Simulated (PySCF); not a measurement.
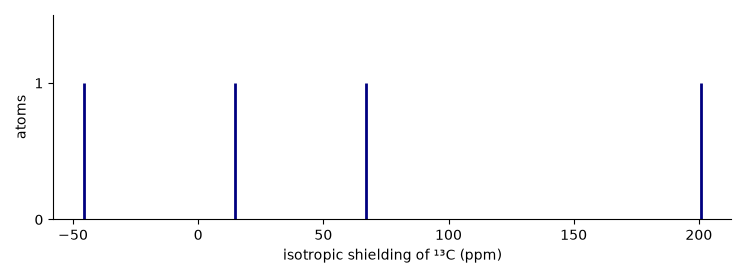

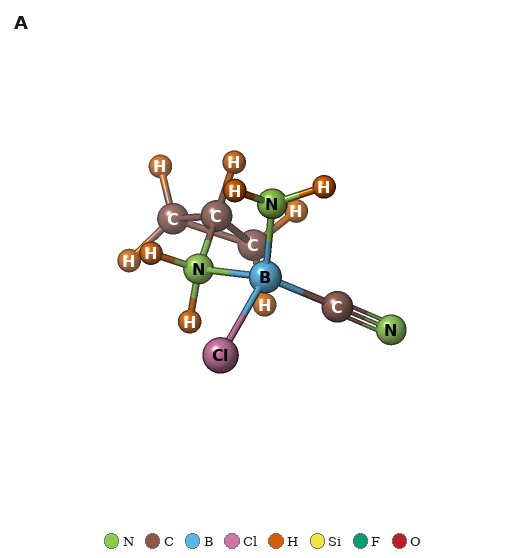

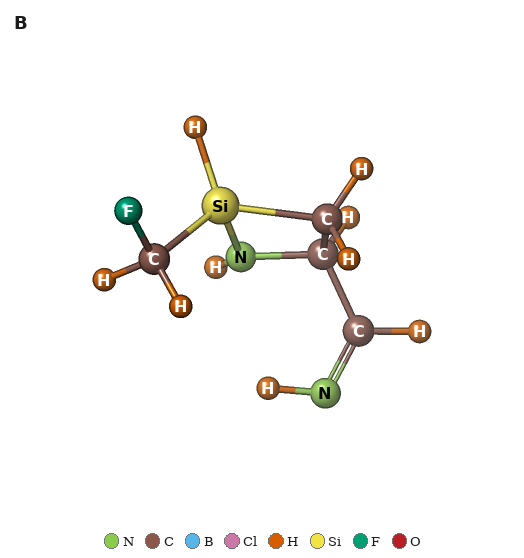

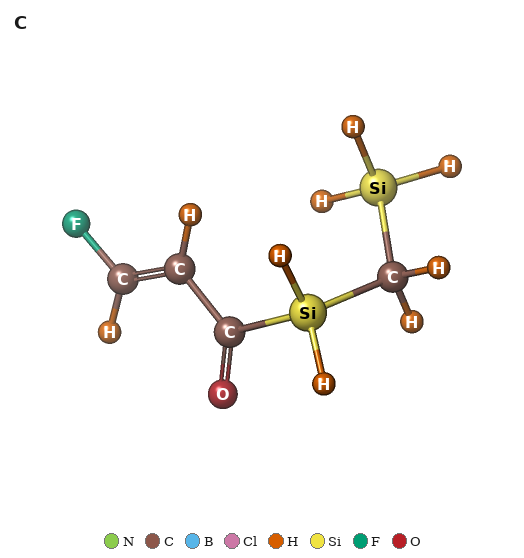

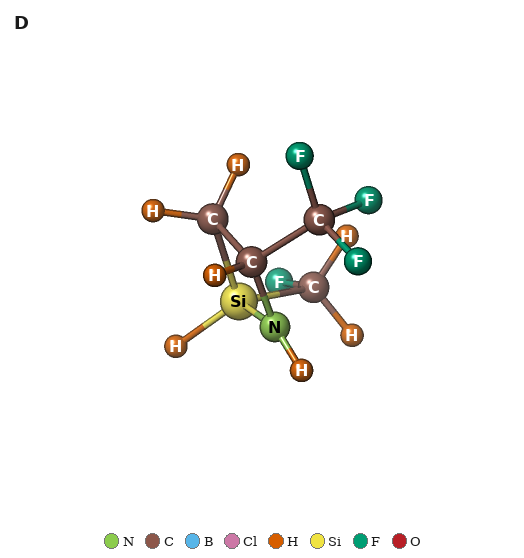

The sticks are computed shieldings of one of the molecules, for one fixed geometry (GFN2-xTB) with near-equal lines merged to their mean. Low shielding means a high chemical shift. Method: GIAO PBE0/pcSseg-1 NMR shielding, non-relativistic, gas phase (PySCF 2.14.0).

Match the spectrum to a structure.

C, `O=C(/C=C/F)[SiH2]C[SiH3]`. Its 4 C atoms give lines at −45.6, 14.9, 67.1, 200.7 ppm.

The geometry is semi-empirical. Around B, Si such bond lengths and angles can be off by a tenth of an ångström or more and by several degrees, and values that hang on the shape move with them.

Time and hardware: 4 timed runs behind this (PBE0/pcSseg-1 NMR shielding; inputs of 17 to 18 atoms) took 81 s to 2.2 min of wall time each, on one thread of Intel Xeon at 2.5 GHz. The hosts were shared with other jobs, which can slow a run.
